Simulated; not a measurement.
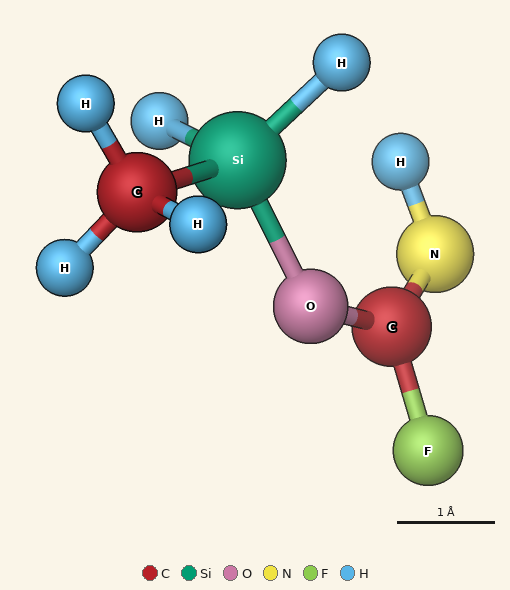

Figure 1. The structure as given in the input (ball-and-stick view, seen at a tilt).

**Nudged elastic band, with input and output: C$_{2}$H$_{6}$FNOSi**

- system: C$_{2}$H$_{6}$FNOSi
- method: RKS B3LYP-D4/cc-pVDZ

It belongs to a series of runs on one base structure; here: band between the two ends.

**Output**
```
Engine: dft, x86_64-unknown-linux-gnu
Functional definition: B3LYP
  parameter a0 = 0.2
  parameter ax = 0.72
  parameter ac = 0.81
  exchange = (1 - a0 - ax)*slater_x + ax*b88_x + a0*exact_x
  correlation = (1 - ac)*vwn_rpa_c + ac*lyp_c
1258 factors; integrals over basis functions are off by at most 3.5e-4 eV
mean field evaluation 1: about -16294.2528 eV, gradient 7.3e1 eV
mean field evaluation 2: about -16282.5812 eV, gradient 1.0e2 eV
mean field evaluation 4: about -16304.7813 eV, gradient 6.3e0 eV
mean field evaluation 8: about -16304.9150 eV, gradient 5.0e-1 eV
mean field evaluation 16: about -16304.9155 eV, gradient 3.0e-5 eV
mean field -16304.91551785 eV, -599.1945934122 hartree, gradient 8.8e-6 eV, S^2 0.000000; 0 other end points of the search recorded, 0 dependent functions left out
the calculation of the forces begins
reference -16304.91577064 eV, -599.1946027023 hartree; 28, 28 occupied and 90, 90 virtual orbitals, 1258 factors
1258 factors; integrals over basis functions are off by at most 4.2e-4 eV
mean field evaluation 32: about -16304.9002 eV, gradient 7.6e-4 eV
mean field -16304.90024511 eV, -599.1940321495 hartree, gradient 2.6e-5 eV, S^2 0.000000; 0 other end points of the search recorded, 0 dependent functions left out
[... from here on the field's lines of each further geometry are left out, up to the last ...]
NEB iter   1: max|band force component| = 1.064e0 eV/Å  barrier→ = 0.2766 eV  barrier← = 0.2780 eV  Δτ_max = 0.2000 Å  (199 SCF iters)
NEB iter   2: max|band force component| = 7.326e-1 eV/Å  barrier→ = 0.0846 eV  barrier← = 0.0860 eV  Δτ_max = 0.1698 Å  (152 SCF iters)
NEB iter   3: max|band force component| = 1.289e0 eV/Å  barrier→ = 0.1139 eV  barrier← = 0.1152 eV  Δτ_max = 0.0789 Å  (150 SCF iters)
NEB iter   4: max|band force component| = 3.154e-1 eV/Å  barrier→ = 0.0400 eV  barrier← = 0.0414 eV  CI = image 3  Δτ_max = 0.0102 Å  (152 SCF iters)
NEB iter   5: max|band force component| = 1.535e-1 eV/Å  barrier→ = 0.0385 eV  barrier← = 0.0399 eV  CI = image 3  Δτ_max = 0.0192 Å  (129 SCF iters)
the calculation of the forces begins
reference -16304.89681754 eV, -599.1939061885 hartree; 28, 28 occupied and 90, 90 virtual orbitals, 1258 factors
1258 factors; integrals over basis functions are off by at most 3.8e-4 eV
mean field evaluation 384: about -16304.8789 eV, gradient 4.3e-2 eV
mean field -16304.87892089 eV, -599.1932484986 hartree, gradient 2.7e-5 eV, S^2 0.000000; 1 other end points of the search recorded, 0 dependent functions left out
the calculation of the forces begins
reference -16304.87917520 eV, -599.1932578444 hartree; 28, 28 occupied and 90, 90 virtual orbitals, 1258 factors
NEB iter   6: max|band force component| = 4.645e-2 eV/Å  barrier→ = 0.0378 eV  barrier← = 0.0391 eV  CI = image 3  Δτ_max = 0.0000 Å  (303 SCF iters)
```

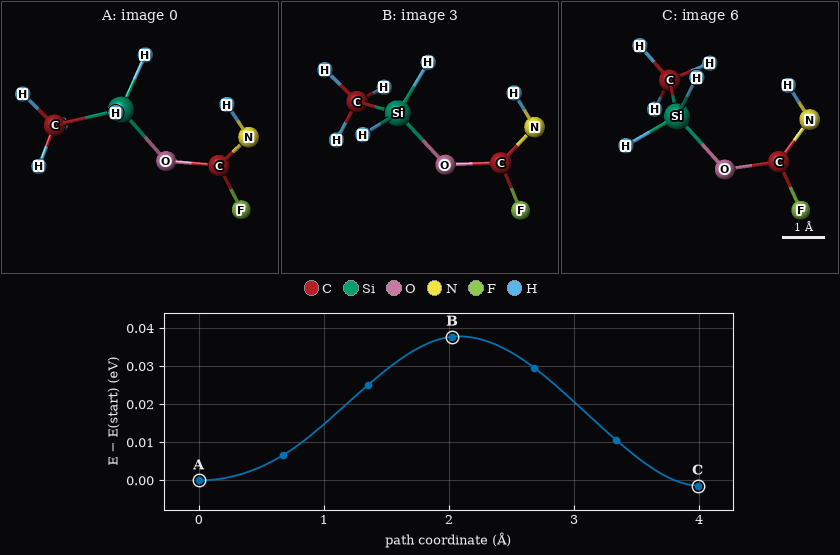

Figure 2. Images of the last band (counted from 0; ball-and-stick, seen at a tilt) above the energy along the path; the line is a cubic interpolation that uses the forces. The highest image is number 3, 0.038 eV above the start and 0.039 eV above the end (the climbing image); the end lies 0.001 eV below the start. The path is 3.99 Å long. The band converged in 6 iterations.

```
Total energy: -16305.26164146 eV, -599.2073132203 hartree
Atom 0 at    -0.556403    -1.636165     1.039467 Å, force    -0.000357     0.001816     0.004829 eV/Å
Atom 1 at     0.291927    -0.751575    -0.372692 Å, force    -0.001746     0.001405    -0.009768 eV/Å
Atom 2 at    -0.599376     0.692726    -0.673731 Å, force     0.011325    -0.012945     0.015630 eV/Å
Atom 3 at    -0.186143     1.967545    -0.626722 Å, force    -0.026230     0.003879    -0.008858 eV/Å
Atom 4 at     0.944560     2.500143    -0.477577 Å, force     0.015194     0.011832     0.001782 eV/Å
Atom 5 at    -1.258008     2.749813    -0.780534 Å, force     0.002347     0.005544    -0.004449 eV/Å
Atom 6 at    -1.604686    -1.856654     0.783370 Å, force    -0.001657     0.002147    -0.000037 eV/Å
Atom 7 at    -0.044304    -2.588198     1.257082 Å, force    -0.000252    -0.002675    -0.000430 eV/Å
Atom 8 at    -0.541711    -1.016252     1.950012 Å, force     0.001677    -0.004019    -0.000211 eV/Å
Atom 9 at     1.702713    -0.381320    -0.041903 Å, force     0.000260     0.001417     0.002119 eV/Å
Atom 10 at     0.251462    -1.528310    -1.643994 Å, force     0.001365    -0.000806    -0.002329 eV/Å
Atom 11 at     1.676969     1.793150    -0.378777 Å, force    -0.001924    -0.007596     0.001724 eV/Å
Dipole moment:     0.129879    -0.876925     0.216998 e Å
this run last wrote the band of iteration 6 to [file]
```

**The last band as extended XYZ (Å, eV, eV/Å)**
```
12
Properties=species:S:1:pos:R:3:forces:R:3 image=0 energy=-16305.29915
C    -0.6609   -1.7151    1.0936   -0.0017  -0.0009   0.0013
Si    0.3749   -0.5869    0.0252    0.0006   0.0039  -0.0016
O    -0.5176    0.8901   -0.0584   -0.0060   0.0028   0.0028
C    -0.1269    1.9815   -0.7301    0.0112  -0.0060  -0.0045
N     0.8878    2.2372   -1.4331   -0.0014  -0.0055   0.0027
F    -1.0542    2.9271   -0.5639   -0.0025  -0.0012   0.0014
H    -1.6499   -1.8787    0.6375    0.0012   0.0011   0.0001
H    -0.1641   -2.6923    1.2094   -0.0003   0.0010  -0.0006
H    -0.8038   -1.2760    2.0934    0.0006  -0.0001  -0.0013
H     1.7135   -0.2828    0.6164    0.0008  -0.0009   0.0012
H     0.5535   -1.0976   -1.3680   -0.0004  -0.0007  -0.0005
H     1.5247    1.4384   -1.4881   -0.0020   0.0067  -0.0011
12
Properties=species:S:1:pos:R:3:forces:R:3 image=1 energy=-16305.29249
C    -0.6344   -1.7108    1.0914   -0.0105  -0.0066   0.0071
Si    0.3211   -0.6417   -0.1041    0.0108  -0.0112  -0.0101
O    -0.5849    0.8236   -0.2117    0.0183   0.0183   0.0220
C    -0.1395    1.9858   -0.7094   -0.0420  -0.0034   0.0035
N     0.9765    2.3538   -1.1637    0.0097  -0.0069  -0.0059
F    -1.1456    2.8627   -0.6708    0.0086   0.0066  -0.0116
H    -1.6512   -1.9023    0.7143    0.0006   0.0007  -0.0023
H    -0.1259   -2.6789    1.2304   -0.0001  -0.0030  -0.0021
H    -0.7121   -1.2131    2.0708   -0.0002  -0.0053   0.0003
H     1.6924   -0.3034    0.3875   -0.0009   0.0002   0.0058
H     0.4143   -1.2302   -1.4739    0.0051   0.0103   0.0011
H     1.6664    1.5994   -1.1268    0.0006   0.0005  -0.0077
12
Properties=species:S:1:pos:R:3:forces:R:3 image=2 energy=-16305.27414
C    -0.5989   -1.6842    1.0760   -0.0054  -0.0048   0.0076
Si    0.2938   -0.7032   -0.2391    0.0042  -0.0015  -0.0139
O    -0.6183    0.7482   -0.4280    0.0218   0.0055   0.0405
C    -0.1592    1.9831   -0.6782   -0.0431  -0.0103  -0.0141
N     0.9970    2.4538   -0.8424    0.0169   0.0089  -0.0070
F    -1.2108    2.8037   -0.7436    0.0059   0.0130  -0.0111
H    -1.6342   -1.8970    0.7667   -0.0018  -0.0010  -0.0030
H    -0.0849   -2.6424    1.2572   -0.0007  -0.0059  -0.0027
H    -0.6255   -1.1173    2.0201   -0.0014  -0.0093   0.0014
H     1.6851   -0.3348    0.1671   -0.0002   0.0022   0.0105
H     0.3221   -1.3912   -1.5632    0.0029   0.0082  -0.0006
H     1.7109    1.7262   -0.7586    0.0010  -0.0049  -0.0075
12
Properties=species:S:1:pos:R:3:forces:R:3 image=3 energy=-16305.26139
C    -0.5564   -1.6362    1.0395   -0.0004   0.0018   0.0048
Si    0.2919   -0.7516   -0.3727   -0.0017   0.0014  -0.0098
O    -0.5994    0.6927   -0.6737    0.0113  -0.0129   0.0156
C    -0.1861    1.9675   -0.6267   -0.0262   0.0039  -0.0089
N     0.9446    2.5001   -0.4776    0.0152   0.0118   0.0018
F    -1.2580    2.7498   -0.7805    0.0023   0.0055  -0.0044
H    -1.6047   -1.8567    0.7834   -0.0017   0.0021   0.0000
H    -0.0443   -2.5882    1.2571   -0.0003  -0.0027  -0.0004
H    -0.5417   -1.0163    1.9500    0.0017  -0.0040  -0.0002
H     1.7027   -0.3813   -0.0419    0.0003   0.0014   0.0021
H     0.2515   -1.5283   -1.6440    0.0014  -0.0008  -0.0023
H     1.6770    1.7932   -0.3788   -0.0019  -0.0076   0.0017
12
Properties=species:S:1:pos:R:3:forces:R:3 image=4 energy=-16305.26949
C    -0.5059   -1.5717    0.9876   -0.0001   0.0093   0.0108
Si    0.3069   -0.7743   -0.4973    0.0016  -0.0081  -0.0116
O    -0.5463    0.6741   -0.8815    0.0236  -0.0084  -0.0145
C    -0.2188    1.9354   -0.5641   -0.0471  -0.0070  -0.0061
N     0.8346    2.4627   -0.1199    0.0114   0.0077   0.0147
F    -1.2799    2.7086   -0.8100    0.0094   0.0088   0.0027
H    -1.5648   -1.7900    0.7768    0.0009   0.0068   0.0013
H     0.0006   -2.5199    1.2346    0.0020   0.0022   0.0000
H    -0.4530   -0.9111    1.8676    0.0040   0.0009   0.0019
H     1.7384   -0.4288   -0.2352    0.0010  -0.0021  -0.0025
H     0.1916   -1.6057   -1.7265   -0.0042  -0.0039  -0.0049
H     1.5736    1.7658    0.0020   -0.0024  -0.0062   0.0081
12
Properties=species:S:1:pos:R:3:forces:R:3 image=5 energy=-16305.28844
C    -0.4485   -1.4889    0.9352    0.0000   0.0076   0.0071
Si    0.3325   -0.7823   -0.6127    0.0036  -0.0082  -0.0073
O    -0.4743    0.6817   -1.0454    0.0194   0.0002  -0.0123
C    -0.2541    1.8880   -0.5032   -0.0355  -0.0081  -0.0133
N     0.6828    2.3520    0.2002    0.0022  -0.0008   0.0155
F    -1.2736    2.6841   -0.8343    0.0090   0.0052   0.0075
H    -1.5182   -1.6936    0.7705    0.0022   0.0077   0.0015
H     0.0468   -2.4348    1.2123    0.0016   0.0042   0.0009
H    -0.3516   -0.7885    1.7801    0.0055   0.0052  -0.0014
H     1.7838   -0.4799   -0.4123    0.0014  -0.0033  -0.0040
H     0.1368   -1.6460   -1.8075   -0.0050  -0.0042  -0.0038
H     1.4147    1.6531    0.3512   -0.0043  -0.0056   0.0096
12
Properties=species:S:1:pos:R:3:forces:R:3 image=6 energy=-16305.30052
C    -0.3786   -1.4348    0.8400    0.0020   0.0019  -0.0025
Si    0.3734   -0.7565   -0.7362   -0.0022  -0.0079   0.0047
O    -0.3917    0.7425   -1.1344   -0.0053   0.0050  -0.0075
C    -0.2960    1.8535   -0.3928    0.0053  -0.0007  -0.0070
N     0.4812    2.1930    0.5411    0.0056  -0.0042   0.0076
F    -1.2398    2.7083   -0.7921    0.0062  -0.0083   0.0068
H    -1.4558   -1.6224    0.7067    0.0030   0.0005   0.0006
H     0.1091   -2.3832    1.1206   -0.0022   0.0006   0.0003
H    -0.2495   -0.7210    1.6692    0.0011   0.0000   0.0002
H     1.8404   -0.5089   -0.5834    0.0002   0.0029   0.0024
H     0.1013   -1.5972   -1.9321   -0.0020   0.0006  -0.0020
H     1.1829    1.4717    0.7273   -0.0118   0.0098  -0.0036
```

The run was set up as follows.

**Input file**
```yaml
crystal:
  periodic: [false, false, false]
  atoms:
    - { symbol: C, position_ang: [-0.660915, -1.715074, 1.093599] }
    - { symbol: Si, position_ang: [0.374933, -0.586925, 0.025247] }
    - { symbol: O, position_ang: [-0.517618, 0.890104, -0.058433] }
    - { symbol: C, position_ang: [-0.126919, 1.981537, -0.730081] }
    - { symbol: "N", position_ang: [0.887797, 2.237207, -1.43308] }
    - { symbol: F, position_ang: [-1.054244, 2.927051, -0.563899] }
    - { symbol: H, position_ang: [-1.649863, -1.878719, 0.637517] }
    - { symbol: H, position_ang: [-0.164074, -2.692295, 1.209392] }
    - { symbol: H, position_ang: [-0.803795, -1.27601, 2.093415] }
    - { symbol: H, position_ang: [1.713484, -0.282787, 0.616412] }
    - { symbol: H, position_ang: [0.55354, -1.097631, -1.368011] }
    - { symbol: H, position_ang: [1.524674, 1.438443, -1.488078] }
basis:
  gaussian: { orbitals: cc-pVDZ }
hamiltonian:
  xc: b3lyp
  dispersion: d4
neb:
  order_check: false
  images: 5
  f_tol: 0.05
  max_iterations: 60
  initial_path: idpp
  final_atoms:
    - { symbol: C, position_ang: [-0.4475708, -1.27640581, 1.03770243] }
    - { symbol: Si, position_ang: [0.34020432, -0.8733875, -0.61366676] }
    - { symbol: O, position_ang: [-0.35277806, 0.58383761, -1.23597057] }
    - { symbol: C, position_ang: [-0.20763282, 1.78664474, -0.66518893] }
    - { symbol: "N", position_ang: [0.58163468, 2.22437752, 0.21622233] }
    - { symbol: F, position_ang: [-1.10926109, 2.61536562, -1.19540217] }
    - { symbol: H, position_ang: [-1.53196635, -1.43219311, 0.92274641] }
    - { symbol: H, position_ang: [-0.00561747, -2.19435268, 1.45977102] }
    - { symbol: H, position_ang: [-0.287864, -0.45473744, 1.75388859] }
    - { symbol: H, position_ang: [1.81669938, -0.67330993, -0.48438631] }
    - { symbol: H, position_ang: [0.03283455, -1.86803988, -1.67536121] }
    - { symbol: H, position_ang: [1.24831765, 1.50710187, 0.51364518] }
```

Launched with:
```bash
dft run input.yaml --threads 2 --pin off --max-ram 3072MiB --backend cpu --events-out ev --progress --plain --runs-dir out
```

**Results in brief**

```tsv
quantity	value
outcome	converged
highest image above the start	0.038 eV
highest image above the end	0.039 eV
hardware	2 threads of Intel Xeon (Sapphire Rapids), 16 GiB of memory available, shared host
wall time	99 s (CPU time 3.2 min)
peak memory	0.31 GiB
```

Whether the highest image is a saddle point, and of what order, was not checked.
